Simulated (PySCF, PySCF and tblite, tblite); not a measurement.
# C7H12O: a path driven as rotation about a bond, and NMR exchange, part 2 of 3

PySCF and tblite. Atoms count from 0. Earlier steps stand in the parts before.

## 7. Shieldings, start: PBE0/pcSseg-1

Job settings and geometry (Å):

```
{"job": {"kind": "nmr", "xc": "PBE0", "basis": "pcSseg-1", "pop": false}, "charge": 0, "multiplicity": 1}
C     -3.154917     1.350981    -0.774310
C     -2.414095     0.327400    -0.356674
C     -0.979095     0.383233    -0.232230
C     -0.217678    -0.637387     0.192065
C     -0.750365    -1.982819     0.596036
O      1.136954    -0.609749     0.319939
C      1.842017     0.568952    -0.009076
C      3.320505     0.309065     0.234528
H     -4.225556     1.282710    -0.857852
H     -2.712716     2.295087    -1.047747
H     -2.894639    -0.603591    -0.091518
H     -0.528804     1.325459    -0.507709
H     -1.270137    -2.457364    -0.233615
H      0.083860    -2.610931     0.896239
H     -1.441910    -1.889726     1.430721
H      1.668093     0.827797    -1.062877
H      1.492816     1.401916     0.616927
H      3.898027     1.194925    -0.013791
H      3.485452     0.055915     1.278296
H      3.657038    -0.521198    -0.380387
```

The log of the run:

```text
coarse grid: 16128 points
cycle   1  E = -348.5496925553  dE =  9.619e-01  |g| = 6.027e-01  |ddm| = 3.922e+00
cycle   2  E = -348.5150549917  dE =  3.464e-02  |g| = 7.532e-01  |ddm| = 1.122e+00
cycle   3  E = -348.6293762439  dE = -1.143e-01  |g| = 1.050e-01  |ddm| = 6.474e-01
cycle   4  E = -348.6315511880  dE = -2.175e-03  |g| = 3.351e-02  |ddm| = 1.047e-01
cycle   5  E = -348.6317960559  dE = -2.449e-04  |g| = 1.162e-02  |ddm| = 3.741e-02
cycle   6  E = -348.6318274422  dE = -3.139e-05  |g| = 3.388e-03  |ddm| = 1.138e-02
cycle   7  E = -348.6318301972  dE = -2.755e-06  |g| = 6.326e-04  |ddm| = 2.841e-03
final grid: 154128 points
cycle   8  E = -348.6917431198  dE = -5.215e-05  |g| = 1.272e-02  |ddm| = 4.773e-02
cycle   9  E = -348.6917087986  dE =  3.432e-05  |g| = 1.872e-02  |ddm| = 2.143e-02
cycle  10  E = -348.6917752366  dE = -6.644e-05  |g| = 2.852e-03  |ddm| = 1.495e-02
cycle  11  E = -348.6917771214  dE = -1.885e-06  |g| = 3.420e-04  |ddm| = 2.994e-03
cycle  12  E = -348.6917771399  dE = -1.845e-08  |g| = 2.084e-04  |ddm| = 4.404e-04
cycle  13  E = -348.6917771505  dE = -1.063e-08  |g| = 3.930e-05  |ddm| = 1.938e-04
cycle  14  E = -348.6917771508  dE = -3.304e-10  |g| = 1.599e-05  |ddm| = 4.737e-05
converged SCF energy = -348.6917771508

GIAO shielding tensors (ppm)
atom      isotropic    diamagn.    paramagn.     s11        s22        s33       span
  0 C       71.261     252.975    -181.714    -31.578     85.270    160.091    191.669
  1 C       46.758     254.700    -207.942    -71.426     48.691    163.009    234.435
  2 C       81.664     260.567    -178.903      8.557     85.969    150.465    141.908
  3 C       22.059     255.778    -233.720    -73.049     41.301     97.924    170.973
  4 C      166.203     249.990     -83.786    150.468    158.929    189.212     38.744
  5 O      178.370     401.774    -223.404     99.019    214.462    221.629    122.609
  6 C      122.062     249.504    -127.442     99.663    103.918    162.605     62.941
  7 C      169.479     245.629     -76.150    154.451    168.256    185.731     31.280
  8 H       26.691      27.901      -1.210     24.118     25.498     30.457      6.339
  9 H       26.561      32.091      -5.531     23.867     25.346     30.469      6.603
 10 H       25.187      32.050      -6.863     22.398     23.212     29.950      7.552
 11 H       26.514      37.980     -11.467     23.411     24.249     31.880      8.469
 12 H       29.420      30.230      -0.810     25.558     27.874     34.828      9.270
 13 H       29.917      30.547      -0.630     25.250     29.979     34.522      9.272
 14 H       29.421      30.243      -0.822     25.552     27.889     34.820      9.268
 15 H       27.983      33.852      -5.869     23.434     28.680     31.836      8.402
 16 H       27.981      33.873      -5.892     23.427     28.711     31.805      8.378
 17 H       30.601      27.361       3.240     26.352     27.966     37.483     11.131
 18 H       30.160      29.033       1.127     26.285     28.333     35.860      9.575
 19 H       30.160      29.030       1.131     26.278     28.351     35.851      9.573
```

Run time: 77 s. Hardware: 1 thread of Intel Xeon at 2.50GHz, shared host; peak memory 0.8 GiB.

Key values: HOMO -5.82 eV, LUMO -0.24 eV; dipole 1.09 D.

## 8. Shieldings, saddle of leg 1: PBE0/pcSseg-1

Job settings and geometry (Å):

```
{"job": {"kind": "nmr", "xc": "PBE0", "basis": "pcSseg-1", "pop": false}, "charge": 0, "multiplicity": 1}
C     -3.163322     0.738868    -0.923167
C     -2.416247     0.673320     0.163948
C     -0.941690     0.636254     0.151052
C     -0.231180    -0.488284     0.178966
C     -0.841196    -1.858372     0.213737
O      1.132484    -0.575633     0.176588
C      1.890297     0.613185     0.134023
C      3.361985     0.229629     0.130405
H     -4.238302     0.791172    -0.877029
H     -2.725408     0.739456    -1.907848
H     -2.882306     0.679566     1.144315
H     -0.463515     1.605464     0.128260
H     -0.575843    -2.402488    -0.691056
H     -0.447000    -2.413077     1.063127
H     -1.921613    -1.789917     0.287829
H      1.642599     1.184362    -0.772299
H      1.661301     1.236879     1.010258
H      3.978011     1.123773     0.098012
H      3.599399    -0.336245     1.027059
H      3.581545    -0.387913    -0.736181
```

The log of the run:

```text
coarse grid: 16128 points
cycle   1  E = -348.5434826172  dE =  9.484e-01  |g| = 5.966e-01  |ddm| = 3.876e+00
cycle   2  E = -348.5150516177  dE =  2.843e-02  |g| = 7.339e-01  |ddm| = 1.091e+00
cycle   3  E = -348.6200439192  dE = -1.050e-01  |g| = 1.111e-01  |ddm| = 6.387e-01
cycle   4  E = -348.6221137399  dE = -2.070e-03  |g| = 3.798e-02  |ddm| = 1.023e-01
cycle   5  E = -348.6223818185  dE = -2.681e-04  |g| = 1.556e-02  |ddm| = 4.340e-02
cycle   6  E = -348.6224389207  dE = -5.710e-05  |g| = 3.568e-03  |ddm| = 1.522e-02
cycle   7  E = -348.6224418656  dE = -2.945e-06  |g| = 8.775e-04  |ddm| = 3.204e-03
final grid: 154128 points
cycle   8  E = -348.6823472758  dE = -5.659e-05  |g| = 1.268e-02  |ddm| = 4.767e-02
cycle   9  E = -348.6823172724  dE =  3.000e-05  |g| = 1.814e-02  |ddm| = 2.029e-02
cycle  10  E = -348.6823793431  dE = -6.207e-05  |g| = 2.595e-03  |ddm| = 1.341e-02
cycle  11  E = -348.6823808384  dE = -1.495e-06  |g| = 3.776e-04  |ddm| = 2.520e-03
cycle  12  E = -348.6823808623  dE = -2.393e-08  |g| = 2.142e-04  |ddm| = 4.801e-04
cycle  13  E = -348.6823808737  dE = -1.140e-08  |g| = 3.729e-05  |ddm| = 1.950e-04
cycle  14  E = -348.6823808740  dE = -2.859e-10  |g| = 1.410e-05  |ddm| = 4.059e-05
converged SCF energy = -348.6823808740

GIAO shielding tensors (ppm)
atom      isotropic    diamagn.    paramagn.     s11        s22        s33       span
  0 C       58.671     253.984    -195.312    -55.529     72.210    159.333    214.862
  1 C       41.703     256.657    -214.954    -80.022     50.223    154.909    234.932
  2 C       86.477     260.550    -174.073     11.746     97.667    150.019    138.272
  3 C       23.322     256.733    -233.411    -75.794     46.732     99.028    174.822
  4 C      166.443     248.144     -81.701    155.652    158.196    185.481     29.829
  5 O      191.499     402.549    -211.050     92.632    236.935    244.929    152.297
  6 C      122.271     248.818    -126.546    100.629    103.934    162.251     61.622
  7 C      169.459     245.648     -76.189    154.676    167.947    185.754     31.078
  8 H       26.159      27.896      -1.737     23.169     25.702     29.608      6.439
  9 H       26.297      32.421      -6.125     22.487     25.784     30.619      8.133
 10 H       24.907      30.461      -5.554     22.791     24.586     27.344      4.552
 11 H       26.701      36.183      -9.482     23.419     26.193     30.491      7.072
 12 H       29.899      30.310      -0.411     26.374     27.732     35.590      9.216
 13 H       30.017      30.009       0.008     26.036     28.253     35.761      9.725
 14 H       29.516      31.101      -1.585     24.235     30.355     33.958      9.722
 15 H       28.014      33.802      -5.789     23.503     28.684     31.853      8.350
 16 H       28.017      33.260      -5.243     23.539     28.580     31.933      8.394
 17 H       30.624      27.224       3.400     26.470     27.934     37.469     10.999
 18 H       30.178      28.946       1.232     26.274     28.358     35.900      9.627
 19 H       30.176      29.253       0.924     26.285     28.382     35.862      9.577
```

Wall time 83 s (1 thread of Intel Xeon at 2.50GHz, shared host); peak memory 0.91 GiB.

In short: HOMO -6.39 eV, LUMO 0.32 eV; dipole 0.73 D.

## 9. Shieldings, end: PBE0/pcSseg-1

Job settings and geometry (Å):

```
{"job": {"kind": "nmr", "xc": "PBE0", "basis": "pcSseg-1", "pop": false}, "charge": 0, "multiplicity": 1}
C     -3.236702     0.245365    -0.648048
C     -2.353975     0.961856     0.040712
C     -0.920975     0.767209     0.136358
C     -0.250967    -0.391545     0.052292
C     -0.869036    -1.747538    -0.103361
O      1.103783    -0.514427     0.149996
C      1.908233     0.640818     0.253247
C      3.363118     0.197494     0.234552
H     -4.282512     0.503212    -0.643075
H     -2.958888    -0.591366    -1.262215
H     -2.711029     1.832204     0.580844
H     -0.370394     1.675836     0.337642
H     -0.984276    -1.998707    -1.156636
H     -0.207370    -2.483723     0.347377
H     -1.843287    -1.780212     0.375899
H      1.704358     1.317516    -0.588280
H      1.686185     1.171803     1.189908
H      4.014317     1.062567     0.321119
H      3.555187    -0.478833     1.062920
H      3.580692    -0.322534    -0.694298
```

The log of the run:

```text
coarse grid: 16128 points
cycle   1  E = -348.5457179373  dE =  9.620e-01  |g| = 6.006e-01  |ddm| = 3.910e+00
cycle   2  E = -348.5139593678  dE =  3.176e-02  |g| = 7.453e-01  |ddm| = 1.094e+00
cycle   3  E = -348.6243658701  dE = -1.104e-01  |g| = 1.047e-01  |ddm| = 6.297e-01
cycle   4  E = -348.6262878967  dE = -1.922e-03  |g| = 3.604e-02  |ddm| = 9.792e-02
cycle   5  E = -348.6265322299  dE = -2.443e-04  |g| = 1.380e-02  |ddm| = 3.998e-02
cycle   6  E = -348.6265765441  dE = -4.431e-05  |g| = 3.573e-03  |ddm| = 1.574e-02
cycle   7  E = -348.6265796956  dE = -3.151e-06  |g| = 6.203e-04  |ddm| = 3.485e-03
final grid: 154128 points
cycle   8  E = -348.6873091820  dE = -6.413e-05  |g| = 1.254e-02  |ddm| = 5.004e-02
cycle   9  E = -348.6872800733  dE =  2.911e-05  |g| = 1.790e-02  |ddm| = 2.026e-02
cycle  10  E = -348.6873410221  dE = -6.095e-05  |g| = 2.713e-03  |ddm| = 1.345e-02
cycle  11  E = -348.6873426466  dE = -1.625e-06  |g| = 3.671e-04  |ddm| = 2.792e-03
cycle  12  E = -348.6873426695  dE = -2.284e-08  |g| = 2.128e-04  |ddm| = 5.029e-04
cycle  13  E = -348.6873426805  dE = -1.106e-08  |g| = 3.991e-05  |ddm| = 1.947e-04
cycle  14  E = -348.6873426809  dE = -3.336e-10  |g| = 1.132e-05  |ddm| = 3.986e-05
converged SCF energy = -348.6873426809

GIAO shielding tensors (ppm)
atom      isotropic    diamagn.    paramagn.     s11        s22        s33       span
  0 C       67.620     256.166    -188.545    -37.426     73.829    166.458    203.884
  1 C       45.888     254.094    -208.207    -74.200     52.166    159.698    233.898
  2 C       86.175     260.801    -174.626      6.897     91.684    159.945    153.047
  3 C       19.962     256.903    -236.941    -75.909     36.773     99.022    174.932
  4 C      163.884     250.176     -86.292    150.662    156.950    184.040     33.378
  5 O      176.346     402.433    -226.087     88.565    211.732    228.740    140.176
  6 C      122.312     248.642    -126.329    100.608    104.156    162.172     61.564
  7 C      169.464     245.490     -76.026    154.561    168.123    185.708     31.147
  8 H       26.336      27.714      -1.378     24.143     25.631     29.234      5.092
  9 H       26.720      33.567      -6.846     23.892     25.049     31.219      7.326
 10 H       25.244      29.768      -4.524     22.869     24.982     27.879      5.010
 11 H       26.803      36.415      -9.612     23.097     25.991     31.321      8.224
 12 H       29.562      30.996      -1.434     26.241     26.930     35.516      9.275
 13 H       29.757      30.976      -1.219     24.973     29.526     34.772      9.799
 14 H       29.289      31.590      -2.301     25.452     29.028     33.387      7.935
 15 H       28.034      33.431      -5.397     23.558     28.777     31.768      8.210
 16 H       27.957      33.028      -5.071     23.281     28.512     32.078      8.797
 17 H       30.606      27.040       3.566     26.375     27.943     37.498     11.123
 18 H       30.136      28.940       1.196     26.295     28.294     35.821      9.526
 19 H       30.160      29.216       0.944     26.241     28.411     35.828      9.587
```

Wall time 79 s (1 thread of Intel Xeon at 2.50GHz, shared host); peak memory 1 GiB.

In short: HOMO -5.96 eV, LUMO -0.21 eV; dipole 1.19 D.

## 10. The path in numbers

Job settings and geometry (Å):

```
{"job": {"smiles": "C=C/C=C(\\C)OCC", "charge": 0, "mult": 1, "motion": "rotation", "what": "diene or enone", "atoms": [1, 2], "drives": [{"terms": [["t", [0, 1, 2, 3], 0.25], ["t", [0, 1, 2, 11], 0.25], ["t", [10, 1, 2, 3], 0.25], ["t", [10, 1, 2, 11], 0.25]], "by": 180, "n": 12}], "study": "path", "level": {"kind": "nmr", "xc": "PBE0", "basis": "pcSseg-1"}, "fields": [200, 270, 600], "first": 0, "seed": 128, "kind": "path"}, "charge": 0, "multiplicity": 1}
C     -3.154917     1.350981    -0.774310
C     -2.414095     0.327400    -0.356674
C     -0.979095     0.383233    -0.232230
C     -0.217678    -0.637387     0.192065
C     -0.750365    -1.982819     0.596036
O      1.136954    -0.609749     0.319939
C      1.842017     0.568952    -0.009076
C      3.320505     0.309065     0.234528
H     -4.225556     1.282710    -0.857852
H     -2.712716     2.295087    -1.047747
H     -2.894639    -0.603591    -0.091518
H     -0.528804     1.325459    -0.507709
H     -1.270137    -2.457364    -0.233615
H      0.083860    -2.610931     0.896239
H     -1.441910    -1.889726     1.430721
H      1.668093     0.827797    -1.062877
H      1.492816     1.401916     0.616927
H      3.898027     1.194925    -0.013791
H      3.485452     0.055915     1.278296
H      3.657038    -0.521198    -0.380387
```

The log of the run:

```text
stationary points (kcal/mol above the start)
  n  kind          group   xTB      DFT    lowest mode
  0  minimum      Cs       0.00     0.00      65.5
  1  saddle       C1       6.03     5.77    -128.2
  2  minimum      C1       2.83     2.50      52.6

GFN2-xTB energies: T/K, barrier G, reaction G (kcal/mol), k forward, k back (1/s)
 150.00     5.41     3.10   8.33e+04   1.36e+09
 200.00     5.47     3.15   8.87e+06   1.23e+10
 250.00     5.55     3.21   1.47e+08   4.69e+10
 298.15     5.64     3.26   9.06e+08   1.11e+11
 350.00     5.76     3.32   3.67e+09   2.17e+11
 400.00     5.89     3.38   1.01e+10   3.52e+11
 500.00     6.19     3.49   4.12e+10   6.89e+11

PBE0/pcSseg-1 + D3(BJ) energies: T/K, barrier G, reaction G (kcal/mol), k forward, k back (1/s)
 150.00     5.15     2.76   1.99e+05   1.06e+09
 200.00     5.21     2.82    1.7e+07   1.02e+10
 250.00     5.29     2.87   2.48e+08   4.03e+10
 298.15     5.38     2.93    1.4e+09   9.82e+10
 350.00     5.50     2.99   5.33e+09   1.95e+11
 400.00     5.63     3.04   1.39e+10    3.2e+11
 500.00     5.93     3.15   5.34e+10   6.39e+11
```

Barriers by level (kcal/mol; entropies in cal/(mol K)). Zero-point and thermal terms come from xTB in every row. ΔG‡ leaves symmetry out; the rate counts equivalent paths (a factor of 2); effective ΔG‡, where given, is the barrier that would give that rate by Eyring's equation alone:

```
                 level   ΔE‡  with zero-point   ΔH‡   ΔS‡  ΔG‡ (298 K)  ΔE of reaction  k at 298 K (1/s)  effective ΔG‡
              GFN2-xTB  6.03             5.37  5.10  -1.8         5.64            2.83           9.1e+08           5.23
PBE0/pcSseg-1 + D3(BJ)  5.77             5.11  4.84  -1.8         5.38            2.50           1.4e+09           4.97
```

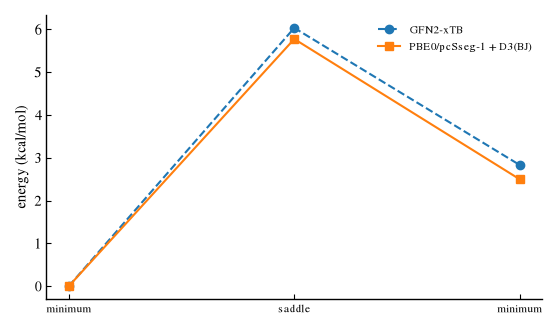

The xTB stationary points, at both levels.

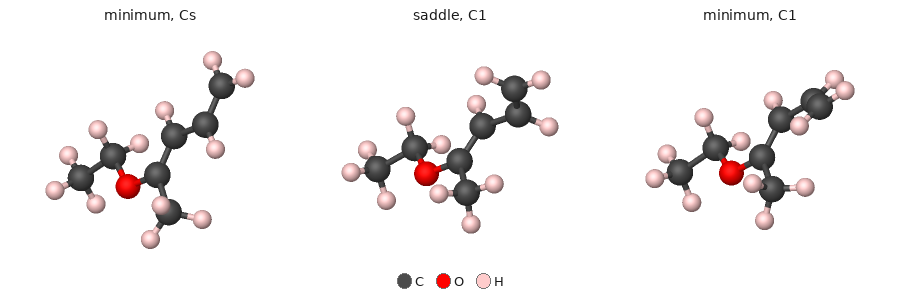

The stationary points in order.

Sites that the driver pairs across this motion, and where their lines would merge (no couplings; faster rotations or exchange between molecules can average them sooner):

```
nucleus        sites: shielding (ppm)  proton frequency (MHz)  spread (Hz)  coalescence (K)  lines at 298 K
    13C      C2: 81.7; C2 (end): 86.2                     600          681        not given               –
    13C      C0: 71.3; C0 (end): 67.6                     600          549        not given               –
    13C    C4: 166.2; C4 (end): 163.9                     600          350        not given               –
    13C      C3: 22.1; C3 (end): 20.0                     600          316        not given               –
     1H    H8: 26.69; H8 (end): 26.34                     600          213        not given               –
     1H  H11: 26.51; H11 (end): 26.80                     600          174        not given               –
    17O    O5: 178.4; O5 (end): 176.3                     600          165        not given               –
    13C      C1: 46.8; C1 (end): 45.9                     600          131        not given               –
```

A dash: the driver gave no coalescence for this row (it judged the minor form too scarce).

Rows that set an atom against itself at the end compare its shielding in the two forms.

Lines of quadrupolar nuclei are broad, so their coalescence could hardly be seen.

(Continued in part 3 of 3.)
